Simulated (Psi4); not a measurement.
## Single-point calculation, with input and output: BCl

BCl, computed with CEPA(1)/6-31G*, RHF, ZORA (Psi4 1.11).

The geometry comes from this level: GFN2-xTB.

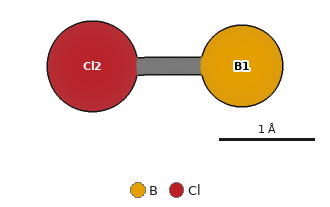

The input geometry (ball-and-stick view, seen on its broad side; atoms are numbered from 1 in the order of the input).

### Results in brief

```json
{"quantity": "outcome", "value": "converged"}
{"quantity": "total energy", "value": "−486.460529 hartree"}
{"quantity": "SCF energy", "value": "−486.224688 hartree"}
{"quantity": "MP2 energy", "value": "−486.431498 hartree"}
{"quantity": "correlation energy", "value": "−0.235841 hartree"}
{"quantity": "basis functions", "value": "34"}
{"quantity": "HOMO of the SCF reference", "value": "−9.66 eV"}
{"quantity": "LUMO of the SCF reference", "value": "2.89 eV"}
{"quantity": "hardware", "value": "1 thread of AMD EPYC (Zen 5), 64 GiB of memory available, shared host"}
{"quantity": "wall time", "value": "2.6 s"}
{"quantity": "peak memory", "value": "0.23 GiB"}
```

### Notes

Settings chosen away from the usual ones: damping_percentage set to 40; freeze_core set to -2 (from true).

### Input file (bcl.dat)
```
memory 1.6 GB

molecule geom {
  B      0.000000     0.000000     0.000000
  Cl     0.000000     0.000000     1.578530
  no_reorient
  no_com
}

set {
  basis              6-31G*
  scf_type           pk
  freeze_core        -2
  damping_percentage 40
  maxiter            80
  relativistic       zora
}

energy("cepa(1)")
print_variables()
```

Launch command:
```bash
psi4 bcl.dat bcl.out -n 1
```

### The program's output
```
Psi4 1.11 release

Relativistic analytic gradients are not implemented yet, re-routing to finite differences.

   => Loading Basis Set <=

    Name: 6-31G*
    Role: ORBITAL
    Keyword: BASIS

         ---------------------------------------------------------
                                   SCF
                              RHF Reference
                        1 Threads,   1525 MiB Core
         ---------------------------------------------------------

  ==> Geometry <==

    Molecular point group: c2v
    Full point group: C_inf_v

    Geometry (in Angstrom), charge = 0, multiplicity = 1:

       Center              X                  Y                   Z               Mass
    ------------   -----------------  -----------------  -----------------  -----------------
         B            0.000000000000     0.000000000000     0.000000000000    11.009305360000
         CL           0.000000000000     0.000000000000     1.578530000000    34.968852682000

  Running in c2v symmetry.

  Rotational constants: A = ************  B =      0.19347  C =      0.19347 [cm^-1]
  Rotational constants: A = ************  B =   5800.02861  C =   5800.02861 [MHz]
  Nuclear repulsion =   28.494905327709958

  Charge       = 0
  Multiplicity = 1
  Electrons    = 22
  Nalpha       = 11
  Nbeta        = 11

  ==> Algorithm <==

  SCF Algorithm Type is PK.
  DIIS enabled.
  MOM disabled.
  Fractional occupation disabled.
  Guess Type is SAD.
  Energy threshold   = 1.00e-08
  Density threshold  = 1.00e-08
  Integral threshold = 1.00e-12

  ==> Primary Basis <==

  Basis Set: 6-31G*
    Blend: 6-31G*
    Number of shells: 14
    Number of basis functions: 34
    Number of Cartesian functions: 34
    Spherical Harmonics?: false
    Max angular momentum: 2

  ==> Integral Setup <==

  Using in-core PK algorithm.
   Calculation information:
      Number of atoms:                   2
      Number of AO shells:              14
      Number of primitives:             42
      Number of atomic orbitals:        34
      Number of basis functions:        34

      Integral cutoff                 1.00e-12
      Number of threads:                 1

  Performing in-core PK
  Using 354620 doubles for integral storage.
  We computed 5562 shell quartets total.
  Whereas there are 5565 unique shell quartets.

  ==> DiskJK: Disk-Based J/K Matrices <==

    J tasked:                  Yes
    K tasked:                  Yes
    wK tasked:                  No
    Memory [MiB]:             1144
    Schwarz Cutoff:          1E-12

 OEINTS: Using relativistic (ZORA) kinetic integrals.

        ____  ____  ___  ___
       /_  / / __ \/ _ \/ _ |
        / /_/ /_/ / , _/ __ |
       /___/\____/_/|_/_/ |_|
      ========================

  ==> ZORA Details <==
    Total number of grid points: 451765
    Total number of batches: 3162
    Using 1 thread(s)

  Minimum eigenvalue in the overlap matrix is 1.1678833999E-02.
  Reciprocal condition number of the overlap matrix is 2.3152877413E-03.
    Using symmetric orthogonalization.

  ==> Pre-Iterations <==

  SCF Guess: Superposition of Atomic Densities via on-the-fly atomic UHF (no occupation information).

   -------------------------
    Irrep   Nso     Nmo
   -------------------------
     A1        18      18
     A2         2       2
     B1         7       7
     B2         7       7
   -------------------------
    Total      34      34
   -------------------------

  ==> Iterations <==

                        Total Energy        Delta E     RMS |[F,P]|

   @RHF iter SAD:  -485.93121421578968   -4.85931e+02   0.00000e+00
   @RHF iter   1:  -486.21652760236128   -2.85313e-01   4.54947e-03 DIIS/ADIIS
   @RHF iter   2:  -486.22386165740807   -7.33406e-03   1.09281e-03 DIIS/ADIIS/DAMP=40%
   @RHF iter   3:  -486.22530941229871   -1.44775e-03   8.17173e-04 DIIS/ADIIS/DAMP=40%
   @RHF iter   4:  -486.22236342632999    2.94599e-03   4.05436e-04 DIIS/ADIIS/DAMP=40%
   @RHF iter   5:  -486.22084358160544    1.51984e-03   9.36908e-05 DIIS/DAMP=40%
   @RHF iter   6:  -486.22655222237415   -5.70864e-03   8.26233e-05 DIIS/DAMP=40%
   @RHF iter   7:  -486.22461672818304    1.93549e-03   7.90953e-05 DIIS/DAMP=40%
   @RHF iter   8:  -486.22488589760928   -2.69169e-04   5.29703e-05 DIIS/DAMP=40%
   @RHF iter   9:  -486.22477565185466    1.10246e-04   3.42818e-05 DIIS/DAMP=40%
[... 55 lines of further cycles ...]
   @RHF iter  65:  -486.22468757476526    1.14784e-07   3.54438e-07 DIIS/DAMP=40%
   @RHF iter  66:  -486.22468756383756    1.09277e-08   1.98689e-07 DIIS/DAMP=40%
   @RHF iter  67:  -486.22468773962049   -1.75783e-07   7.21357e-08 DIIS/DAMP=40%
   @RHF iter  68:  -486.22468780888630   -6.92658e-08   1.12255e-08 DIIS/DAMP=40%
   @RHF iter  69:  -486.22468787667560   -6.77893e-08   1.47514e-08 DIIS/DAMP=40%
   @RHF iter  70:  -486.22468792158605   -4.49105e-08   1.12686e-08 DIIS/DAMP=40%
   @RHF iter  71:  -486.22468790716351    1.44225e-08   2.48702e-09 DIIS/DAMP=40%
   @RHF iter  72:  -486.22468788778394    1.93796e-08   7.31688e-09 DIIS/DAMP=40%
   @RHF iter  73:  -486.22468787709619    1.06878e-08   3.87446e-09 DIIS/DAMP=40%
   @RHF iter  74:  -486.22468788284107   -5.74488e-09   1.69216e-09 DIIS/DAMP=40%
  Energy and wave function converged.

  ==> Post-Iterations <==

    Orbital Energies [Eh]
    ---------------------

    Doubly Occupied:

       1A1  -105.682703     2A1   -10.693700     3A1    -8.099878
       1B1    -8.097235     1B2    -8.097235     4A1    -7.677945
       5A1    -1.202099     6A1    -0.689616     2B1    -0.543784
       2B2    -0.543784     7A1    -0.355054

    Virtual:

       3B1     0.106163     3B2     0.106163     8A1     0.300437
       9A1     0.437111    10A1     0.564646     4B1     0.565485
       4B2     0.565485     5B1     0.679590     5B2     0.679590
      11A1     0.682829    12A1     0.888704     6B2     1.017923
       6B1     1.017923    13A1     1.068199     1A2     1.068199
      14A1     1.455625    15A1     1.529202     2A2     1.529202
       7B2     1.827325     7B1     1.827325    16A1     2.270946
      17A1     3.702433    18A1     4.665541

    Final Occupation by Irrep:
             A1    A2    B1    B2
    DOCC [     7,    0,    2,    2 ]
    NA   [     7,    0,    2,    2 ]
    NB   [     7,    0,    2,    2 ]

  @RHF Final Energy:  -486.22468788284107

   => Energetics <=

    Nuclear Repulsion Energy =             28.4949053277099580
    One-Electron Energy =                -726.0731230244192602
    Two-Electron Energy =                 211.3535298138682492
    Total Energy =                       -486.2246878828410672

Computation Completed

Properties will be evaluated at   0.000000,   0.000000,   0.000000 [a0]

Properties computed using the SCF density matrix

 Multipole Moments:

 ------------------------------------------------------------------------------------
     Multipole            Electronic (a.u.)      Nuclear  (a.u.)        Total (a.u.)
 ------------------------------------------------------------------------------------

 L = 1.  Multiply by 2.5417464519 to convert [e a0] to [Debye]
 Dipole X            :          0.0000000            0.0000000            0.0000000
 Dipole Y            :          0.0000000            0.0000000            0.0000000
 Dipole Z            :        -49.9519210           50.7108195            0.7588985
 Magnitude           :                                                    0.7588985

 ------------------------------------------------------------------------------------

	total time  =          2 seconds =       0.03 minutes
 MINTS: Wrapper to libmints.

   Calculation information:
      Number of threads:                 1
      Number of atoms:                   2
      Number of AO shells:              14
      Number of SO shells:              14
      Number of primitives:             42
      Number of atomic orbitals:        34
      Number of basis functions:        34

      Number of irreps:                  4
      Integral cutoff                 1.00e-12
      Number of functions per irrep: [  18    2    7    7 ]

 OEINTS: Overlap, kinetic, potential, dipole, and quadrupole integrals
         stored in file 35.

      Computing two-electron integrals...done
      Computed 46613 non-zero two-electron integrals.
        Stored in file 33.

        ==> Transform all two-electron integrals <==

	Presorting SO-basis two-electron integrals.
	Sorting File: SO Ints (nn|nn) nbuckets = 1
	Constructing frozen core operators
	Starting first half-transformation.
	Sorting half-transformed integrals.
	First half integral transformation complete.
	Starting second half-transformation.
	Two-electron integral transformation complete.

	total time  =          0 seconds =       0.00 minutes

        **********************************************************
        *                                                        *
        *                   CCSD Integral Sort                   *
        *                                                        *
        **********************************************************

        CC integral sort will use                      3.49 mb

        Number of (ab|cd) temporary files:                2
        Number of (ab|ci) temporary files:                3
        Starting temporary file number:                 270

        Initial sort........done.

        Sort (IJ|KL)........done.
        Sort (IJ|KA) 1/2....done.
        Sort (IJ|KA) 2/2....done.
        Sort (IA|JB)........done.
        Sort (IJ|AB)........done.
        Sort (IA|BC) 1/3....done.
        Sort (IA|BC) 2/3....done.
        Sort (IA|BC) 3/3....done.
        Sort (AB|CD) 1/2....done.
        Sort (AB|CD) 2/2....done.

	total time  =          0 seconds =       0.00 minutes

        *******************************************************
        *                                                     *
        *                       CEPA(1)                       *
        *        Coupled Electron Pair Approximation          *
        *                                                     *
        *                                                     *
        *******************************************************

  ==> Input parameters <==

        Freeze core orbitals?                 yes
        Use frozen natural orbitals?           no
        r_convergence:                  1.000e-07
        e_convergence:                  1.000e-06
        Number of DIIS vectors:                 8
        Number of frozen core orbitals:         1
        Number of active occupied orbitals:    10
        Number of active virtual orbitals:     23
        Number of frozen virtual orbitals:      0

  ==> Memory <==

        available memory =                           1525.88 mb
        minimum memory requirements for QCISD =         1.23 mb
        (T) algorithm:                                  1.02 mb (low-memory)
        memory requirements for QCISD(T) =              1.02 mb

  ==> Define tiling <==

        v(ab,cd) diagrams will be evaluated in   1 blocks.
        v(ab,ci) diagrams will be evaluated in   1 blocks over ov2.
        v(ab,ci) diagrams will be evaluated in   1 blocks over ov.

  Allocate cpu memory (     2.15 mb).....done.
  Initialize cpu memory..................done.

  Begin CEPA(1) iterations

   Iter  DIIS          Energy       d(Energy)          |d(T)|     time
      0   0 1   -0.2068103180   -0.2068103180    0.2487377264        0
      1   1 1   -0.2232116670   -0.0164013490    0.0644206329        0
      2   2 1   -0.2333550610   -0.0101433940    0.0310123525        0
      3   3 1   -0.2358788498   -0.0025237888    0.0139879625        0
      4   4 1   -0.2358202053    0.0000586445    0.0044165983        0
      5   5 1   -0.2358428320   -0.0000226267    0.0010551295        0
      6   6 1   -0.2358385936    0.0000042385    0.0003527636        0
      7   7 1   -0.2358409849   -0.0000023914    0.0000901899        0
      8   8 1   -0.2358418255   -0.0000008406    0.0000216215        0
      9   8 2   -0.2358414237    0.0000004019    0.0000061281        0
     10   8 3   -0.2358414343   -0.0000000106    0.0000018466        0
     11   8 4   -0.2358414166    0.0000000177    0.0000006876        0
     12   8 5   -0.2358414308   -0.0000000142    0.0000002634        0
     13   8 6   -0.2358414231    0.0000000076    0.0000000836        0

  CEPA(1) iterations converged!

        OS SCS-MP2 correlation energy:          -0.187537605961
        SS SCS-MP2 correlation energy:          -0.016842993219
        SCS-MP2 correlation energy:             -0.204380599180
      * SCS-MP2 total energy:                 -486.429068482021

        OS MP2 correlation energy:              -0.156281338301
        SS MP2 correlation energy:              -0.050528979657
        MP2 correlation energy:                 -0.206810317958
      * MP2 total energy:                     -486.431498200799

        OS CEPA(1) correlation energy:          -0.186996929208
        SS CEPA(1) correlation energy:          -0.048844493922
        CEPA(1) correlation energy:             -0.235841423130
      * CEPA(1) total energy:                 -486.460529305971

  Total time for CEPA(1) iterations:       0.05 s (user)
                                        0.04 s (system)
                                           0 s (total)

  Time per iteration:                   0.00 s (user)
                                        0.00 s (system)
                                        0.00 s (total)

	total time  =          0 seconds =       0.00 minutes

  Variable Map:
  ----------------------------------------------------------------------------
  "CEPA(1) CORRELATION ENERGY"               =>      -0.235841423130
  "CEPA(1) DOUBLES ENERGY"                   =>      -0.235841423130
  "CEPA(1) OPPOSITE-SPIN CORRELATION ENERGY" =>      -0.186996929208
  "CEPA(1) SAME-SPIN CORRELATION ENERGY"     =>      -0.048844493922
  "CEPA(1) SINGLES ENERGY"                   =>       0.000000000000
  "CEPA(1) TOTAL ENERGY"                     =>    -486.460529305971
  "CURRENT CORRELATION ENERGY"               =>      -0.235841423130
  "CURRENT ENERGY"                           =>    -486.460529305971
  "CURRENT REFERENCE ENERGY"                 =>    -486.224687882841
  "DD SOLVATION ENERGY"                      =>       0.000000000000
  "HF KINETIC ENERGY"                        =>     482.836889772810
  "HF POTENTIAL ENERGY"                      =>    -969.061577655651
  "HF TOTAL ENERGY"                          =>    -486.224687882841
  "HF VIRIAL RATIO"                          =>       2.007016444232
  "MP2 CORRELATION ENERGY"                   =>      -0.206810317958
  "MP2 DOUBLES ENERGY"                       =>      -0.206810317958
  "MP2 OPPOSITE-SPIN CORRELATION ENERGY"     =>      -0.156281338301
  "MP2 SAME-SPIN CORRELATION ENERGY"         =>      -0.050528979657
  "MP2 SINGLES ENERGY"                       =>       0.000000000000
  "MP2 TOTAL ENERGY"                         =>    -486.431498200799
  "NUCLEAR REPULSION ENERGY"                 =>      28.494905327710
  "ONE-ELECTRON ENERGY"                      =>    -726.073123024419
  "PCM POLARIZATION ENERGY"                  =>       0.000000000000
  "PE ENERGY"                                =>       0.000000000000
  "SCF ITERATION ENERGY"                     =>    -486.224687882841
  "SCF ITERATIONS"                           =>      74.000000000000
  "SCF TOTAL ENERGY"                         =>    -486.224687882841
  "TWO-ELECTRON ENERGY"                      =>     211.353529813868

  Array Variable Map:
  ----------------------------------------------------------------------------
  "CURRENT DIPOLE"                           =>       0.000000000000 ... 0.758898486220 1 by 3
  "SCF DIPOLE"                               =>       0.000000000000 ... 0.758898486220 1 by 3
  "SCF TOTAL ENERGIES"                       =>    -485.931214215790 ... -486.224687882841 1 by 75

    Psi4 run time: 0:00:02.06
```

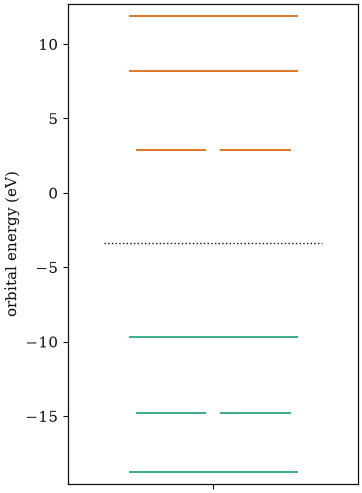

Orbital energies near the frontier (SCF reference); the dotted line parts filled from empty levels, and levels within 0.02 eV of each other stand side by side. Highest filled −9.66 eV, lowest empty 2.89 eV, 12.55 eV apart.
